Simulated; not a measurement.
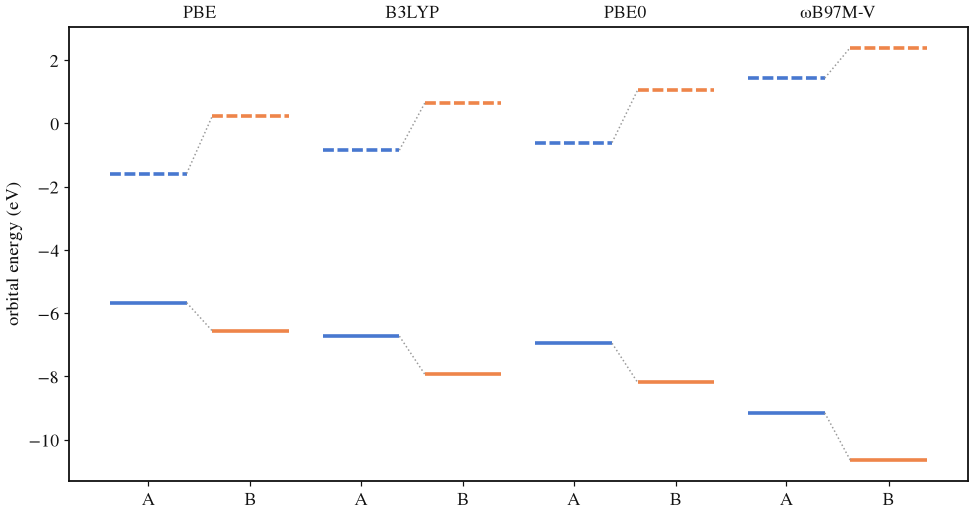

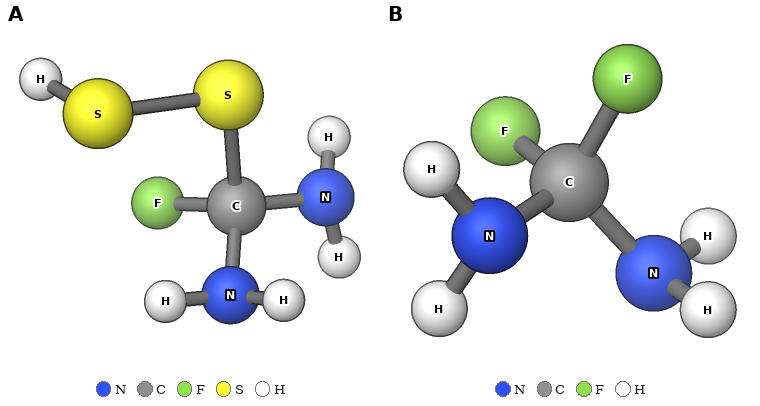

One change: A, CH₅FN₂S₂ (SMILES NC(N)(F)SS), becomes B, CH₄F₂N₂ (SMILES NC(N)(F)F). HS₂ on C is replaced by F. HOMO (solid) and LUMO (dashed) computed in def2-TZVPP at PBE0-D4/def2-TZVP geometries, both minima by their frequencies, gas phase. Empty levels above zero depend strongly on the basis.

What does the change do to HOMO and LUMO?

PBE: the HOMO falls by 0.89 eV, the LUMO rises by 1.81 eV, and the separation goes from 4.08 to 6.78 eV. B3LYP: the HOMO falls by 1.21 eV, the LUMO rises by 1.49 eV, and the separation goes from 5.88 to 8.58 eV. PBE0: the HOMO falls by 1.24 eV, the LUMO rises by 1.66 eV, and the separation goes from 6.34 to 9.23 eV. ωB97M-V: the HOMO falls by 1.49 eV, the LUMO rises by 0.97 eV, and the separation goes from 10.58 to 13.04 eV.

Do the functionals agree on the effect?

They agree on the direction for both levels; the HOMO shift lies between −1.49 and −0.89 eV and the LUMO shift between 0.97 and 1.81 eV, while the separations themselves differ by up to 6.5 eV between functionals.

Known limits of this run: one conformer of each flexible molecule.
